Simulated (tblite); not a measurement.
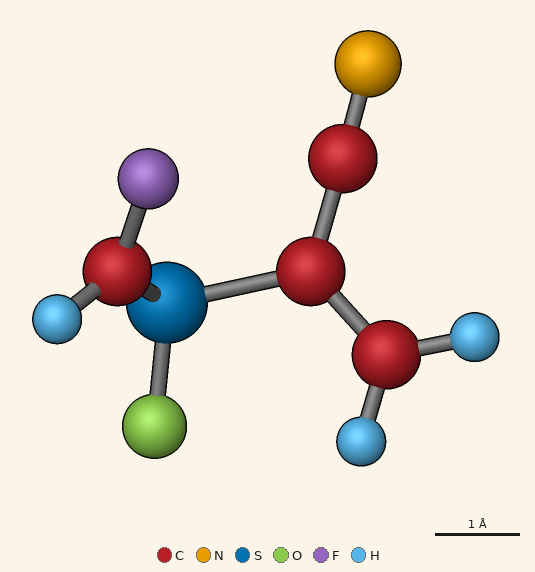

Starting structure of C$_{4}$H$_{3}$FNOS (multiplicity 2). A ball-and-stick model, seen at a tilt.

Computed with GFN2-xTB geometry optimisation, gas phase in tblite.

```xyz
11

C     1.6805    0.0382    0.4535
C     0.5946    0.4184   -0.2685
C     0.2939    1.7739   -0.5006
N     0.0333    2.8992   -0.7184
S    -0.4798   -0.7996   -0.9871
O     0.1476   -2.1471   -0.8102
C    -1.8186   -0.7504    0.1436
F    -2.3341    0.4072    0.6057
H     2.3494    0.7696    0.8937
H     1.9093   -1.0068    0.6235
H    -2.3708   -1.5998    0.5388
```

Where does the relaxation end?

Answer. The largest move after the best rigid fit is that of F8, 0.65 Å. By element the largest moves are F 0.65 Å, N 0.26 Å, H 0.22 Å, O 0.21 Å, C 0.18 Å, S 0.06 Å. Some distances before and after: C2–S5 1.776 → 1.880 Å, S5–O6 1.497 → 1.454 Å, C1–C2 1.358 → 1.322 Å, C3–N4 1.175 → 1.147 Å. Among the angles between lasting bonds that change: S5–C7–H11 126.9° → 118.2°, C1–C2–C3 121.9° → 128.0°, S5–C7–F8 122.5° → 116.4°. Over 89 geometry steps the energy falls by 8.57 kcal/mol. Cost: 0.38 s on 1 thread of Arm Neoverse V2, on a shared host.

Final geometry:

```xyz
11

C     1.7697    0.0102    0.3845
C     0.6658    0.4471   -0.1980
C     0.2449    1.7707   -0.3650
N    -0.1264    2.8445   -0.5231
S    -0.4909   -0.8376   -0.9360
O     0.1166   -2.1174   -0.6078
C    -1.7676   -0.6161    0.2574
F    -2.6270    0.3818    0.0296
H     2.4940    0.6694    0.8344
H     1.9591   -1.0520    0.4210
H    -2.2329   -1.4978    0.6771
```

The end point in the same view:

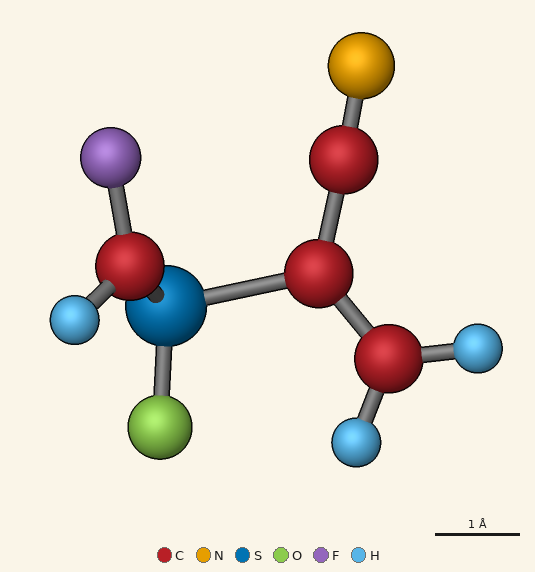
